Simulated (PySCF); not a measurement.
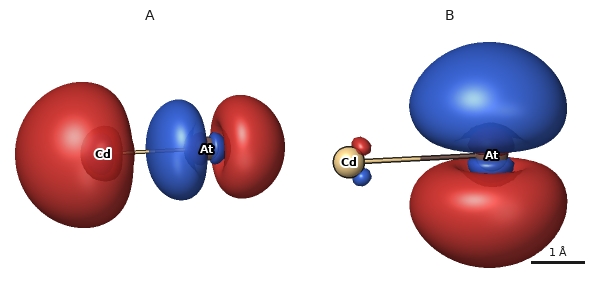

Figure. CdAt (doublet). Two frontier α-spin orbitals, each drawn at the value that holds 80 % of its norm (red and blue are the two phases), in no order; of a degenerate pair one member is drawn.

Core potentials replace the inner electrons of Cd and At.

Level of theory: PBE0/def2-SVP, non-relativistic Hamiltonian with scalar-relativistic core potentials where named, at a bond length of 2.816 Å (PySCF 2.14.0).

Name the orbitals and rank them from lowest to highest energy.

Answer. Orbital B: π, occupied in this spin, −6.93 eV; mainly on At (95 %).
Orbital A: σ, occupied in this spin, −6.16 eV; shared between the atoms (Cd 65 %, At 35 %).
